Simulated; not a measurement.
# Al3B2N: from a guess to a relaxed structure, part 2 of 3

Where does this trial cell of Al3B2N go when cell and atoms are let free?

DFT PBE, scalar-relativistic, plane waves, PAW.

## (4) Rough relaxation on the coarse mesh

input.yaml reads:

```yaml
crystal:
  lattice:
    - [3.42783533, 0.0, 0.0]
    - [0.0, 3.42783533, 0.0]
    - [0.0, 0.0, 7.44647332]
  atoms:
    - { symbol: Al, position: [0.0, 0.0, 0.74478288] }
    - { symbol: Al, position: [0.0, 0.0, 0.25521712] }
    - { symbol: Al, position: [0.0, 0.0, 0.0] }
    - { symbol: B, position: [0.0, 0.5, 0.5] }
    - { symbol: B, position: [0.5, 0.0, 0.5] }
    - { symbol: "N", position: [0.0, 0.0, 0.5] }
basis:
  ecutwfc: 420
kpoints:
  mp_grid: { grid: [6, 6, 4] }
hamiltonian:
  xc: pbe
scf:
  occupations: { method: gaussian, width: 0.1 }
  lower_state_search: "off"
output:
  forces: true
  stress: true
  eigenvalues: true
relax:
  adjacent_minimum: "off"
  f_tol: 0.04
  max_steps: 70
  cell: { stress_tol: 0.4 }
```

Launch:

```sh
$ dft run input.yaml --threads 1 --pin off --max-ram 2560MiB --backend cpu --events-out ev --progress --plain --runs-dir out
```

Log:

```text
Warning: RAYON_NUM_THREADS=1 ignored (pool sized by the plan → 1); use --threads N
Engine: dft, aarch64-unknown-linux-gnu
Pseudopotentials: kind: paw
Pseudopotential: Al, paw, valence charge 3, recommended cutoff 420 eV (normal), Al.paw
Pseudopotential: B, paw, valence charge 3, recommended cutoff 420 eV (normal), B.paw
Pseudopotential: N, paw, valence charge 5, recommended cutoff 420 eV (normal), N.paw
Functional definition: PBE
  parameter kappa = 0.804
  parameter beta = 0.06672455060314922
  exchange = pbe_x(kappa = kappa, mu = beta*pi^2/3)
  correlation = pbe_c(beta = beta)
Crystal: 6 atoms, lattice volume = 87.496 Å³
Basis set: ecut = 420 eV, 1709 PW (Γ), exchange–correlation on 48×48×100 points (8 copies of the dense FFT grid, shifted against one another)
Bands: 16, of which v1, the nominal top of the filled ones, is band 10 counted from 1 (9 counted from 0)
Symmetry: 16 space group operations
Space group: P4/mmm (ITA 123), of the structure as read, at distance tolerance 4.4e-5 Å
k-points: 30 of 144
Non-local potential: Al, projectors of the file, l = 0: 2, l = 1: 2, l = 2: 1
Non-local potential: B, projectors of the file, l = 0: 2, l = 1: 2, l = 2: 1
Non-local potential: N, projectors of the file, l = 0: 2, l = 1: 2, l = 2: 1
PAW form: soft (Blöchl's): semilocal exchange-correlation on the pseudo side does not see the compensation charge
PAW one-centre angular grid: Al, 110 points (default); XC on 64 Gauss nodes
PAW one-centre angular grid: B, 110 points (default); XC on 64 Gauss nodes
PAW one-centre angular grid: N, 110 points (default); XC on 64 Gauss nodes
Initial density: superposition of atomic densities (neutral atoms: chi_scale 0, normalization atom), corrected by the library's trained network
Initial wavefunctions: pseudopotential atomic-orbital guess
Functional: x = pbe(κ = 0.804, μ = 0.2195149727645171), c = pbe(β = 0.06672455060314922)
SCF iter   1: F=—  HF=-2295.522793 eV  |F-HF|=—  |Δ(HF+E_count)|=         —  Δρ=1.51e-2  dr2=1.56e0  ethr=1.77e-3  ⟨swp⟩=6.3  Hψ=2979  notcnv=0  defer=1
preconditioner: auto → Kerker (q_TF=auto, 2.133 Å⁻¹)  [metal: Δε(μ)=0.076 eV  Ē_g=7.783 eV  σ=0.100 eV  W_gap=0.37  n_scr=16 (ndim 8)  ℏωp=16.8 eV  f_vac=0.000  D(μ)=1.52/eV (n_scr^D=4)]
SCF iter   2: F=—  HF=-2295.368307 eV  |F-HF|=—  |Δ(HF+E_count)|=   1.54e-1  Δρ=6.54e-3  dr2=3.02e-1  ethr=1.77e-3  ⟨swp⟩=1.8  Hψ=758  notcnv=0  defer=24
SCF iter   3: F=—  HF=-2295.329210 eV  |F-HF|=—  |Δ(HF+E_count)|=   3.91e-2  Δρ=2.59e-3  dr2=2.06e-2  ethr=1.51e-3  ⟨swp⟩=1.8  Hψ=486  notcnv=0  defer=27
SCF iter   4: F=—  HF=-2295.326459 eV  |F-HF|=—  |Δ(HF+E_count)|=   2.75e-3  Δρ=1.90e-3  dr2=3.65e-3  ethr=1.03e-4  ⟨swp⟩=1.7  Hψ=751  notcnv=0  defer=33
SCF iter   5: F=—  HF=-2295.325771 eV  |F-HF|=—  |Δ(HF+E_count)|=   6.87e-4  Δρ=4.06e-4  dr2=2.12e-4  ethr=1.82e-5  ⟨swp⟩=2.2  Hψ=694  notcnv=0  defer=33
SCF iter   6: F=—  HF=-2295.325847 eV  |F-HF|=—  |Δ(HF+E_count)|=   7.63e-5  Δρ=1.17e-4  dr2=1.76e-5  ethr=1.06e-6  ⟨swp⟩=2.3  Hψ=591  notcnv=0  defer=33
SCF iter   7: F=—  HF=-2295.326516 eV  |F-HF|=—  |Δ(HF+E_count)|=   6.68e-4  Δρ=3.00e-5  dr2=1.09e-6  ethr=8.82e-8  ⟨swp⟩=2.1  Hψ=663  notcnv=0  defer=33
SCF iter   8: F=-2295.326517 eV  HF=-2295.326517 eV  |F-HF|=6.09e-9  |Δ(HF+E_count)|=   7.06e-7  Δρ=7.22e-6  dr2=6.50e-8  ethr=5.00e-10  ⟨swp⟩=8.8  Hψ=2660  notcnv=0
SCF 1 converged in 8 iterations: F = -2295.326517 eV  dr2 = 6.50e-8
relax step   1: F+E_penalty+E_count = -2295.32651666 eV  Δ(F+E_penalty+E_count) = +0.000e0 eV  max|allowed force component| = 9.806e0 eV/Å  Δτ_max = 0.0000 Å  P = +24.897 GPa  Ω = 87.496 Å³  (8 SCF iters, dr2 threshold 1.00e-7 eV, accepted)
Crystal: 6 atoms, lattice volume = 91.109 Å³
Basis set: ecut = 420 eV, 1807 PW (Γ), exchange–correlation on 48×48×100 points (8 copies of the dense FFT grid, shifted against one another)
Initial density: handed on by an earlier stage of this run
Initial wavefunctions: those handed on with the density
SCF iter   1: F=—  HF=-2298.561999 eV  |F-HF|=—  |Δ(HF+E_count)|=         —  Δρ=1.63e-2  dr2=1.27e0  ethr=3.10e-3  ⟨swp⟩=6.6  Hψ=2625  notcnv=0
preconditioner: auto → Kerker (q_TF=auto, 2.119 Å⁻¹)  [metal: Δε(μ)=0.042 eV  Ē_g=7.754 eV  σ=0.100 eV  W_gap=0.23  n_scr=16 (ndim 8)  ℏωp=16.5 eV  f_vac=0.000  D(μ)=2.06/eV (n_scr^D=16)]
SCF iter   2: F=—  HF=-2298.427614 eV  |F-HF|=—  |Δ(HF+E_count)|=   1.34e-1  Δρ=6.05e-3  dr2=1.42e-1  ethr=3.10e-3  ⟨swp⟩=1.9  Hψ=774  notcnv=0  defer=12
SCF iter   3: F=—  HF=-2298.409289 eV  |F-HF|=—  |Δ(HF+E_count)|=   1.83e-2  Δρ=2.48e-3  dr2=1.54e-2  ethr=7.11e-4  ⟨swp⟩=2.8  Hψ=716  notcnv=0  defer=33
SCF iter   4: F=—  HF=-2298.407064 eV  |F-HF|=—  |Δ(HF+E_count)|=   2.23e-3  Δρ=8.56e-4  dr2=1.24e-3  ethr=7.71e-5  ⟨swp⟩=1.7  Hψ=588  notcnv=0  defer=33
SCF iter   5: F=—  HF=-2298.406769 eV  |F-HF|=—  |Δ(HF+E_count)|=   2.96e-4  Δρ=2.27e-4  dr2=6.36e-5  ethr=6.18e-6  ⟨swp⟩=2.3  Hψ=665  notcnv=0  defer=33
SCF iter   6: F=—  HF=-2298.406262 eV  |F-HF|=—  |Δ(HF+E_count)|=   5.07e-4  Δρ=5.23e-5  dr2=4.28e-6  ethr=3.18e-7  ⟨swp⟩=2.2  Hψ=782  notcnv=0  defer=32
SCF iter   7: F=-2298.406263 eV  HF=-2298.406263 eV  |F-HF|=5.60e-8  |Δ(HF+E_count)|=   8.36e-7  Δρ=1.08e-5  dr2=2.02e-7  ethr=3.00e-9  ⟨swp⟩=9.2  Hψ=2502  notcnv=0
SCF 2 converged in 7 iterations: F = -2298.406263 eV  dr2 = 2.02e-7
relax step   2: F+E_penalty+E_count = -2298.40626269 eV  Δ(F+E_penalty+E_count) = -3.080e0 eV  max|allowed force component| = 3.436e0 eV/Å  Δτ_max = 0.1080 Å  P = +12.418 GPa  Ω = 91.109 Å³  energy of the carried Pulay correction = -4.203e-3 eV  (7 SCF iters, dr2 threshold 6.00e-7 eV, accepted)
Crystal: 6 atoms, lattice volume = 93.135 Å³
Basis set: ecut = 420 eV, 1827 PW (Γ), exchange–correlation on 48×48×100 points (8 copies of the dense FFT grid, shifted against one another)
iter 1 solved again at ethr=1.65e-3 eV; its pass at ethr=3.10e-3 eV (dr2=3.29e-1 eV) is discarded
SCF iter   1: F=—  HF=-2299.652634 eV  |F-HF|=—  |Δ(HF+E_count)|=         —  Δρ=9.41e-3  dr2=3.33e-1  ethr=1.65e-3  ⟨swp⟩=1.0  Hψ=3361  notcnv=0
preconditioner: auto → Kerker (q_TF=auto, 2.111 Å⁻¹)  [metal: Δε(μ)=0.100 eV  Ē_g=7.667 eV  σ=0.100 eV  W_gap=0.49  n_scr=16 (ndim 8)  ℏωp=16.3 eV  f_vac=0.000  D(μ)=1.23/eV (n_scr^D=4)]
SCF iter   2: F=—  HF=-2299.611634 eV  |F-HF|=—  |Δ(HF+E_count)|=   4.10e-2  Δρ=4.31e-3  dr2=4.37e-2  ethr=1.65e-3  ⟨swp⟩=1.1  Hψ=486  notcnv=0
SCF iter   3: F=—  HF=-2299.604340 eV  |F-HF|=—  |Δ(HF+E_count)|=   7.29e-3  Δρ=1.65e-3  dr2=2.67e-3  ethr=2.19e-4  ⟨swp⟩=1.9  Hψ=705  notcnv=0  defer=2
SCF iter   4: F=—  HF=-2299.603749 eV  |F-HF|=—  |Δ(HF+E_count)|=   5.91e-4  Δρ=5.79e-4  dr2=5.60e-4  ethr=1.34e-5  ⟨swp⟩=2.3  Hψ=838  notcnv=0  defer=4
SCF iter   5: F=—  HF=-2299.603622 eV  |F-HF|=—  |Δ(HF+E_count)|=   1.27e-4  Δρ=1.64e-4  dr2=4.76e-5  ethr=2.80e-6  ⟨swp⟩=2.0  Hψ=707  notcnv=0  defer=4
SCF iter   6: F=—  HF=-2299.603621 eV  |F-HF|=—  |Δ(HF+E_count)|=   3.94e-7  Δρ=4.83e-5  dr2=1.02e-5  ethr=2.38e-7  ⟨swp⟩=2.3  Hψ=557  notcnv=0  defer=4
SCF iter   7: F=-2299.603622 eV  HF=-2299.603622 eV  |F-HF|=7.28e-8  |Δ(HF+E_count)|=   2.07e-7  Δρ=1.08e-5  dr2=1.49e-7  ethr=3.00e-9  ⟨swp⟩=7.2  Hψ=2497  notcnv=0
SCF 3 converged in 7 iterations: F = -2299.603622 eV  dr2 = 1.49e-7
relax step   3: F+E_penalty+E_count = -2299.60362161 eV  Δ(F+E_penalty+E_count) = -1.197e0 eV  max|allowed force component| = 9.647e-1 eV/Å  Δτ_max = 0.0618 Å  P = +5.714 GPa  Ω = 93.135 Å³  energy of the carried Pulay correction = -6.486e-3 eV  (7 SCF iters, dr2 threshold 6.00e-7 eV, accepted)
[... from here on, the SCF cycles and remarks between the steps are left out ...]
relax step   4: F+E_penalty+E_count = -2300.19693642 eV  Δ(F+E_penalty+E_count) = -5.933e-1 eV  max|allowed force component| = 9.616e-2 eV/Å  Δτ_max = 0.0299 Å  P = +3.108 GPa  Ω = 92.882 Å³  energy of the carried Pulay correction = -6.204e-3 eV  (7 SCF iters, dr2 threshold 6.00e-7 eV, accepted)
relax step   5: F+E_penalty+E_count = -2300.50761405 eV  Δ(F+E_penalty+E_count) = -3.107e-1 eV  max|allowed force component| = 1.269e-1 eV/Å  Δτ_max = 0.0002 Å  P = +1.514 GPa  Ω = 91.980 Å³  energy of the carried Pulay correction = -5.190e-3 eV  (7 SCF iters, dr2 threshold 6.00e-7 eV, accepted)
relax step   6: F+E_penalty+E_count = -2300.67130164 eV  Δ(F+E_penalty+E_count) = -1.637e-1 eV  max|allowed force component| = 8.873e-2 eV/Å  Δτ_max = 0.0310 Å  P = -0.206 GPa  Ω = 91.021 Å³  energy of the carried Pulay correction = -4.102e-3 eV  (8 SCF iters, dr2 threshold 6.00e-7 eV, accepted)
relax step   7: F+E_penalty+E_count = -2300.86316282 eV  Δ(F+E_penalty+E_count) = -1.919e-1 eV  max|allowed force component| = 7.313e-1 eV/Å  Δτ_max = 0.0318 Å  P = +2.130 GPa  Ω = 85.690 Å³  energy of the carried Pulay correction = +2.168e-3 eV  (8 SCF iters, dr2 threshold 6.00e-7 eV, accepted)
relax step   8: F+E_penalty+E_count = -2301.05643154 eV  Δ(F+E_penalty+E_count) = -1.933e-1 eV  max|allowed force component| = 3.237e-1 eV/Å  Δτ_max = 0.0891 Å  P = +0.921 GPa  Ω = 85.986 Å³  energy of the carried Pulay correction = +1.809e-3 eV  (7 SCF iters, dr2 threshold 6.00e-7 eV, accepted)
relax step   9: F+E_penalty+E_count = -2300.99900945 eV  Δ(F+E_penalty+E_count) = +5.742e-2 eV  max|allowed force component| = 3.783e-1 eV/Å  Δτ_max = 0.0774 Å  P = -3.391 GPa  Ω = 89.940 Å³  energy of the carried Pulay correction = -2.862e-3 eV  (6 SCF iters, dr2 threshold 6.00e-7 eV, rejected (line search))
relax step  10: F+E_penalty+E_count = -2301.07902987 eV  Δ(F+E_penalty+E_count) = -2.260e-2 eV  max|allowed force component| = 7.980e-2 eV/Å  Δτ_max = 0.0377 Å  P = +0.384 GPa  Ω = 86.387 Å³  energy of the carried Pulay correction = +1.326e-3 eV  (8 SCF iters, accepted)
relax step  11: F+E_penalty+E_count = -2301.08158764 eV  Δ(F+E_penalty+E_count) = -2.558e-3 eV  max|allowed force component| = 1.587e-2 eV/Å  Δτ_max = 0.0134 Å  P = +0.038 GPa  Ω = 86.721 Å³  energy of the carried Pulay correction = +9.254e-4 eV  (6 SCF iters, dr2 threshold 6.00e-7 eV, accepted)
relax step  12: F+E_penalty+E_count = -2301.43123592 eV  Δ(F+E_penalty+E_count) = -3.496e-1 eV  max|allowed force component| = 1.041e-1 eV/Å  Δτ_max = 0.0000 Å  P = +2.398 GPa  Ω = 86.721 Å³  stress off target by 6.99e0 GPa  SCF on the basis re-selected at this cell (its energy is not comparable with the rows above)  (8 SCF iters)
relax step  13: F+E_penalty+E_count = -2301.50199049 eV  Δ(F+E_penalty+E_count) = -7.075e-2 eV  max|allowed force component| = 2.685e-2 eV/Å  Δτ_max = 0.0150 Å  P = +1.243 GPa  Ω = 88.514 Å³  energy of the carried Pulay correction = -2.461e-3 eV  (6 SCF iters, dr2 threshold 6.00e-7 eV, accepted)
relax step  14: F+E_penalty+E_count = -2301.51800391 eV  Δ(F+E_penalty+E_count) = -1.601e-2 eV  max|allowed force component| = 3.599e-2 eV/Å  Δτ_max = 0.0322 Å  P = -0.416 GPa  Ω = 91.402 Å³  energy of the carried Pulay correction = -6.170e-3 eV  (6 SCF iters, dr2 threshold 6.00e-7 eV, accepted)
relax step  15: F+E_penalty+E_count = -2301.52123411 eV  Δ(F+E_penalty+E_count) = -3.230e-3 eV  max|allowed force component| = 1.008e-2 eV/Å  Δτ_max = 0.0115 Å  P = -0.076 GPa  Ω = 90.765 Å³  energy of the carried Pulay correction = -5.374e-3 eV  (6 SCF iters, dr2 threshold 6.00e-7 eV, accepted)
iter 1 solved again at ethr=4.19e-7 eV; its pass at ethr=3.10e-3 eV (dr2=8.38e-5 eV) is discarded
SCF iter   1: F=—  HF=-2301.530290 eV  |F-HF|=—  |Δ(HF+E_count)|=         —  Δρ=2.80e-4  dr2=1.11e-5  ethr=4.19e-7  ⟨swp⟩=3.1  Hψ=4273  notcnv=0
preconditioner: auto → none  [metal: Δε(μ)=0.051 eV  Ē_g=8.159 eV  σ=0.100 eV  W_gap=0.27  n_scr=6 (ndim 8)  ℏωp=16.5 eV  f_vac=0.000  D(μ)=1.05/eV (n_scr^D=4)]
SCF iter   2: F=—  HF=-2301.530422 eV  |F-HF|=—  |Δ(HF+E_count)|=   1.32e-4  Δρ=1.37e-4  dr2=2.26e-6  ethr=5.54e-8  ⟨swp⟩=2.5  Hψ=730  notcnv=0
SCF iter   3: F=—  HF=-2301.530433 eV  |F-HF|=—  |Δ(HF+E_count)|=   1.07e-5  Δρ=1.90e-5  dr2=9.93e-7  ethr=1.13e-8  ⟨swp⟩=2.0  Hψ=774  notcnv=0
SCF iter   4: F=—  HF=-2301.530433 eV  |F-HF|=—  |Δ(HF+E_count)|=   5.82e-8  Δρ=9.41e-6  dr2=1.27e-7  ethr=4.97e-9  ⟨swp⟩=1.6  Hψ=514  notcnv=0
iter 5 did not close the SCF: its close was put off for the readings that it lacked (scf_convergence_deferred on its scf_iter line)
SCF iter   5: F=-2301.530433 eV  HF=-2301.530433 eV  |F-HF|=2.58e-9  |Δ(HF+E_count)|=   3.91e-8  Δρ=2.57e-6  dr2=3.12e-9  ethr=6.35e-10  ⟨swp⟩=2.1  Hψ=594  notcnv=0
SCF iter   6: F=-2301.530433 eV  HF=-2301.530433 eV  |F-HF|=1.22e-10  |Δ(HF+E_count)|=   4.06e-9  Δρ=8.22e-7  dr2=4.42e-10  ethr=1.56e-11  ⟨swp⟩=3.8  Hψ=2180  notcnv=0
SCF 16 converged in 6 iterations: F = -2301.530433 eV  dr2 = 4.42e-10
relax step  16: F+E_penalty+E_count = -2301.53043276 eV  Δ(F+E_penalty+E_count) = -9.199e-3 eV  max|allowed force component| = 1.029e-2 eV/Å  Δτ_max = 0.0000 Å  P = +0.054 GPa  Ω = 90.765 Å³  stress off target by 1.56e-1 GPa  SCF on the basis re-selected at this cell (its energy is not comparable with the rows above)  (6 SCF iters)
basis re-selected at this cell: Δ(F+E_penalty+E_count) = -9.199e-3 eV, ΔP = +0.130 GPa vs the last step (what re-selecting the basis moved, of the pressure what is left beyond the Pulay correction that the steps carried, after the strain that the cell walked since its last selection, with what the two solves' SCF thresholds leave and, on support functions, any second-order correction that the steps lacked; it is no measure of the basis error at this ecutwfc). This SCF's stress stands 1.56e-1 GPa from its target on what of the cell is left free (relax.cell.stress_tol is 4.00e-1 GPa) and its largest allowed force component is 1.03e-2 eV/Å (relax.f_tol is 4.00e-2 eV/Å): within both
SCF converged after 6 iterations
Free energy (F): -2301.530433 eV
Harris-Foulkes:  -2301.530433 eV  (|F-HF|=1.22e-10)
Internal energy: -2301.525184 eV  (E = F + TS)
E sigma→0 (E₀):  -2301.527809 eV
Entropy (-TS):   -0.005248 eV (-0.875 meV/atom)
Fermi energy:    6.231453 eV
--- Per-component energies (eV) ---
  E_band       = -24.941728
  E_kinetic    = 292.430698
  E_local      = -1178.821310  (includes V_loc(G=0)·N_el)
  E_nonlocal   = 99.538921
  E_hartree    = 514.604523
  E_xc         = -237.378752
  E_vxc        = -231.501644  (∫ρ·V_xc dr)
  E_paw        = -1686.522024  (= ΣΔE_a)
  E_vpaw       = -35.798276  (= ΣTr[D̂ρ^β])
  E_aug_tail   = 0.000095  (compensation charges beyond the density's cutoff)
  E_ewald      = -105.377336
  E_smearing   = -0.005248  (= −TS)
  E_closure    = 0.000000  (closes the sum)
  Σ components = -2301.530433   (vs F -2301.530433, Δ=0.00e0)
--- Forces (eV/Å), atoms counted from 1 ---
  atom   1  Al     0.00000000     0.00000000    -0.01029060
  atom   2  Al     0.00000000     0.00000000     0.01029060
  atom   3  Al    -0.00000000     0.00000000     0.00000000
  atom   4  B      0.00000000     0.00000000     0.00000000
  atom   5  B      0.00000000     0.00000000     0.00000000
  atom   6  N      0.00000000     0.00000000     0.00000000
  max |Σ_I F_I| component: 2.96e-31 eV/Å
--- Stress (GPa, compression-positive) ---
        0.002365       0.000000       0.000000
        0.000000       0.002365       0.000000
        0.000000       0.000000       0.156472
  P = ⅓ Tr σ = 0.0537 GPa (0.537 kbar)
--- Band table (eV; the first three rows and the last of 30) ---
  k-point 0: bands = ["-16.0934", "-5.9801", "-5.9801", "-4.3175", "-2.2983", "-0.4840", "0.4813", "3.7436", "4.8070", "7.6613", "7.8533", "10.0933", "10.3173", "11.1824", "11.1824", "13.7213"]
  k-point 1: bands = ["-16.0934", "-5.9800", "-5.9800", "-4.3256", "-2.1842", "-0.8969", "1.0117", "3.2862", "4.9641", "7.7781", "7.8533", "10.3161", "10.3831", "11.1826", "11.1826", "12.5545"]
  k-point 2: bands = ["-16.0934", "-5.9801", "-5.9801", "-4.3334", "-2.0192", "-1.2396", "1.5584", "2.7558", "5.0598", "7.8534", "7.8851", "10.3150", "11.1827", "11.1827", "11.2607", "11.2610"]
  k-point 29: bands = ["-15.2112", "-6.5547", "-6.5547", "-1.2313", "-0.2627", "4.6248", "4.6248", "5.0997", "6.2174", "6.2174", "6.2279", "6.5844", "6.5844", "8.6656", "9.2012", "9.2012"]
--- Relaxed structure (14 steps of the walk, 13 accepted, 2 SCFs on fresh bases) ---
  F+E_penalty+E_count = -2301.53043276 eV   max|allowed force component| = 1.029e-2 eV/Å   (the final SCF, on the basis selected at the relaxed cell)
  cell:  # Å, volume = 90.7648 Å³
    - [2.913211339245603, 3.1786036662789826e-33, 0.0]
    - [-2.7696605045354877e-33, 2.913211339245603, 0.0]
    - [0.0, 0.0, 10.694823388727823]
  atoms:
    - { symbol: Al, position: [-4.0090352368277526e-35, 4.023666752290627e-37, 0.7500025464772225] }
    - { symbol: Al, position: [-3.224420220131081e-35, 1.2802576030015634e-36, 0.24999745352277755] }
    - { symbol: Al, position: [2.2239903503570014e-35, -2.4507788400315645e-36, 7.765302228450549e-20] }
    - { symbol: B, position: [3.8919831131247436e-35, 0.5, 0.4999999999999999] }
    - { symbol: B, position: [0.5, 7.315757731437761e-37, 0.4999999999999999] }
    - { symbol: N, position: [-9.144697164296849e-38, 9.510485050868754e-37, 0.4999999999999999] }
```

Run time: 38 s. Hardware: 1 thread of Arm Neoverse V2, shared host; peak memory 0.34 GiB.

The steps of the relaxation:

```
step  E - E(step 1) (eV/cell)  largest force component (eV/Å)  pressure (GPa)  volume (Å³)
   1                   0.0000                          9.8064           24.90        87.50
   2                  -3.0797                          3.4358           12.42        91.11
   3                  -4.2771                          0.9647            5.71        93.14
   4                  -4.8704                          0.0962            3.11        92.88
   5                  -5.1811                          0.1269            1.51        91.98
   6                  -5.3448                          0.0887           -0.21        91.02
   7                  -5.5366                          0.7313            2.13        85.69
   8                  -5.7299                          0.3237            0.92        85.99
   9                  -5.6725                          0.3783           -3.39        89.94
  10                  -5.7525                          0.0798            0.38        86.39
  11                  -5.7551                          0.0159            0.04        86.72
  12                  -6.1047                          0.1041            2.40        86.72
  13                  -6.1755                          0.0269            1.24        88.51
  14                  -6.1915                          0.0360           -0.42        91.40
  15                  -6.1947                          0.0101           -0.08        90.76
  16                  -6.2039                          0.0103            0.05        90.76
```

Step 1 is the start. Steps 12, 16 each repeat the geometry before them on a plane-wave basis chosen anew, so the energy can jump there without any move. Step 9 was tried and not accepted.

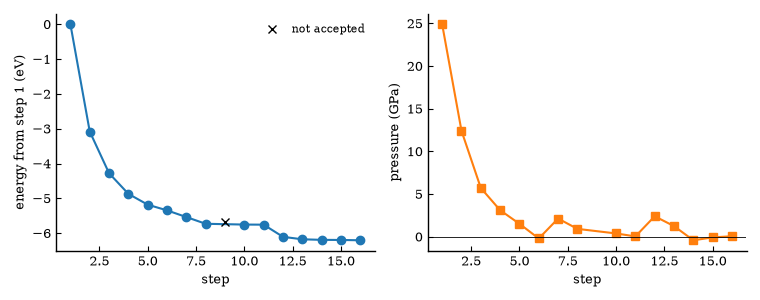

Energy and pressure along the relaxation.

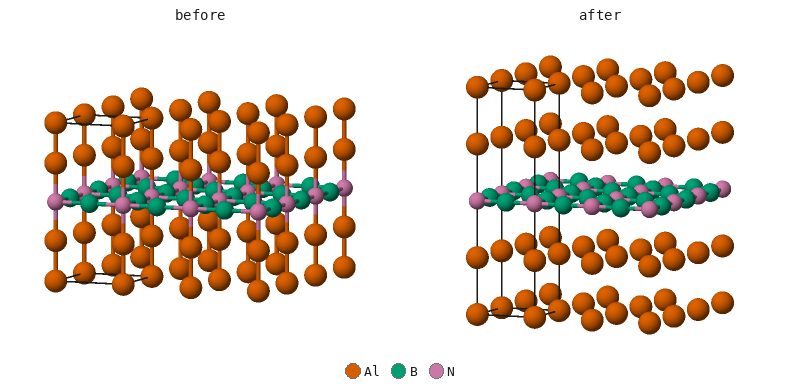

Before and after, at one scale.

|  | before | after | change |
| --- | --- | --- | --- |
| a (Å) | 3.428 | 2.913 | -15.0 % |
| b (Å) | 3.428 | 2.913 | -15.0 % |
| c (Å) | 7.446 | 10.695 | +43.6 % |
| volume (Å³/atom) | 14.58 | 15.13 | +3.7 % |
| shortest distance (Å) | 1.714 | 1.457 | -15.0 % |
| space group (0.01 Å) | P4/mmm | P4/mmm | same |

The run keeps the 16 symmetry operations of the start, so it could not have lowered the symmetry.

## (5) Spin check on a coarse mesh

input.yaml reads:

```yaml
crystal:
  lattice:
    - [2.9132113392, 0.0, 0.0]
    - [0.0, 2.9132113392, 0.0]
    - [0.0, 0.0, 10.6948233887]
  atoms:
    - { symbol: Al, position: [0.0, 0.0, 0.7500025465] }
    - { symbol: Al, position: [0.0, 0.0, 0.2499974535] }
    - { symbol: Al, position: [0.0, 0.0, 0.0] }
    - { symbol: B, position: [0.0, 0.5, 0.5] }
    - { symbol: B, position: [0.5, 0.0, 0.5] }
    - { symbol: "N", position: [0.0, 0.0, 0.5], spin: 1.0 }
basis:
  ecutwfc: 420
kpoints:
  mp_grid: { grid: [6, 6, 2] }
hamiltonian:
  xc: pbe
scf:
  occupations: { method: gaussian, width: 0.1 }
  lower_state_search: "off"
output:
  forces: true
  stress: true
  eigenvalues: true
  populations: true
magnetization:
  spin_polarized: true
```

Launch:

```sh
$ dft run input.yaml --threads 1 --pin off --max-ram 2560MiB --backend cpu --events-out ev --progress --plain --runs-dir out
```

Log, shortened:

```text
[...]
SCF converged after 19 iterations
Magnetization: 0.0000 μB (10.0000 up, 10.0000 down)
Absolute magnetization: 0.0000 μB (∫|ρ↑−ρ↓|, with the PAW one-centre terms)
Spin contamination: 0.0000 ħ² per cell (⟨S²⟩ above its minimum at these occupations)
[...]
--- Löwdin populations: 6 sites ---
  site symbol       q [e]    m [muB]
     0     Al      2.9210     0.0000
     1     Al      2.9210     0.0000
     2     Al      2.9966     0.0000
     3      B      2.8272    -0.0000
     4      B      2.8272    -0.0000
     5      N      5.3129    -0.0000
  spilling = 0.009708 (of n_electrons = 20.000000)
```

It took 7.1 s on 1 thread of Arm Neoverse V2, shared host; peak memory 0.34 GiB.

By site:

```
atom  Löwdin electrons
 Al1              2.92
 Al2              2.92
 Al3              3.00
  B4              2.83
  B5              2.83
  N6              5.31
```

The Löwdin counts miss 0.19 of the 20 electrons, which the atomic orbitals do not span, so they are no charges.

The same cell is solved with trial moments on N. The largest site moment that stays is 0.00 μB and the cell's total 0.00 μB. The workflow keeps spin only above 0.25 μB on a site, so the next run goes without spin.

(Part 2 of 3 ends here.)
